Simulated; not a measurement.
**C$_{2}$H$_{2}$···FH$_{3}$Si: density, localisation and related maps**

The calculation's input:

```
crystal:
  periodic: [false, false, false]
  atoms:
    - {symbol: C, position_ang: [0.199322, -0.733838, -1.790007]}
    - {symbol: C, position_ang: [0.169787, 0.318559, -2.360600]}
    - {symbol: H, position_ang: [0.223004, -1.658540, -1.261131]}
    - {symbol: H, position_ang: [0.144518, 1.249723, -2.876378]}
    - {symbol: Si, position_ang: [-0.150849, 0.209472, 1.660818]}
    - {symbol: F, position_ang: [-0.008123, -1.346715, 1.294222]}
    - {symbol: H, position_ang: [1.064698, 0.915790, 1.198209]}
    - {symbol: H, position_ang: [-0.278028, 0.306012, 3.135015]}
    - {symbol: H, position_ang: [-1.364330, 0.739736, 0.999952]}
basis:
  gaussian: {orbitals: "def2-TZVPPD.json"}
hamiltonian: {xc: pbe0, dispersion: d4}
output: {orbitals: {seedname: orbitals}}
```

Command:

```sh
dft run in.yaml --threads 4 --pin off --events-out ev --progress --plain --max-ram 9574MiB
```

Geometry: PBE0-D4/def2-TZVP.

Theory: RKS PBE0-D4/def2-TZVPPD.

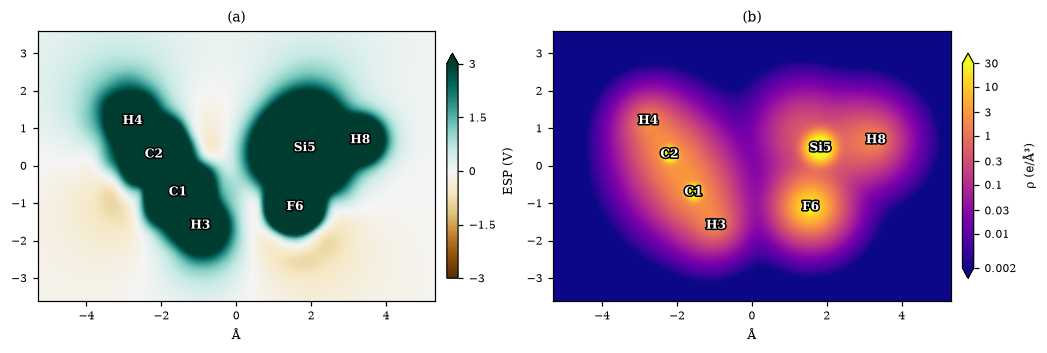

Figure 1. (a) electrostatic potential; (b) total electron density on the plane of atoms F6, Si5 and H8.

### What do the fields say about this system?

The section cuts through C, H, Si and F sites.
C1···Si5 (3.59 Å): the density falls to about 0.03 e/Å³ on the way (a weak contact between the two molecules).
C–C (1.20 Å): ρ at the midpoint is about 2.9 e/Å³.
Si–F (1.61 Å): ρ at the midpoint is about 1.1 e/Å³.
C–H (1.06 Å): ρ is about 2.1 e/Å³ halfway.
Si–H (1.48 Å): the density is about 0.82 e/Å³ at the midpoint.
Outside the dense part of the complex the potential is most negative (−0.9 V) near C2.

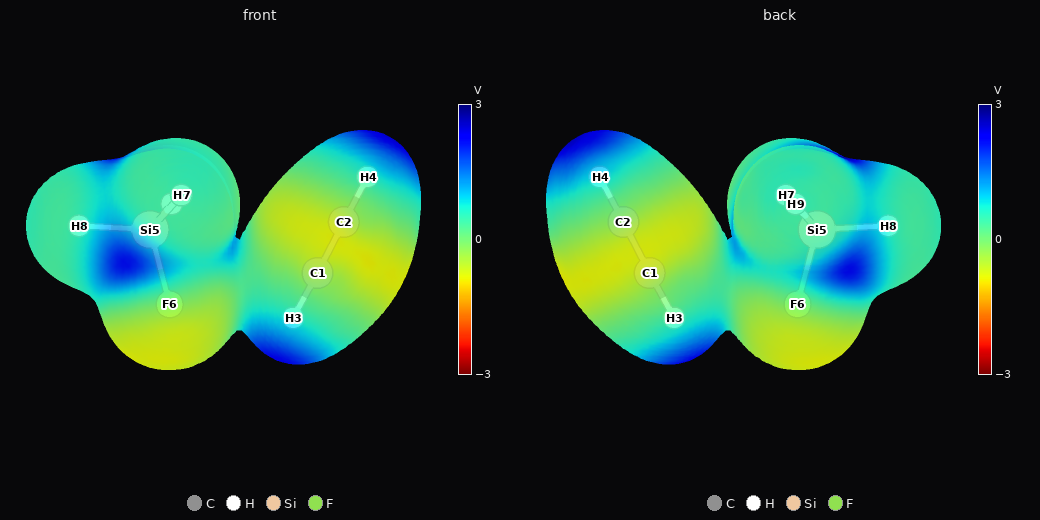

Figure 2. The electrostatic potential painted on the density surface at 0.004 e/bohr³, seen from the front and from behind; the colour scale runs from red (negative) to blue (positive).

### Where is the surface potential most negative and most positive?

The most negative region (about −0.9 V) lies over C1, C2 and F6, the most positive (about +2.6 V) over Si5.

The PBE0-D4/def2-TZVPPD run behind this (9 atoms in its input) needed 2.2 s of wall time on 4 threads of Arm Neoverse V1. The host was shared with other jobs. The program was a development build.
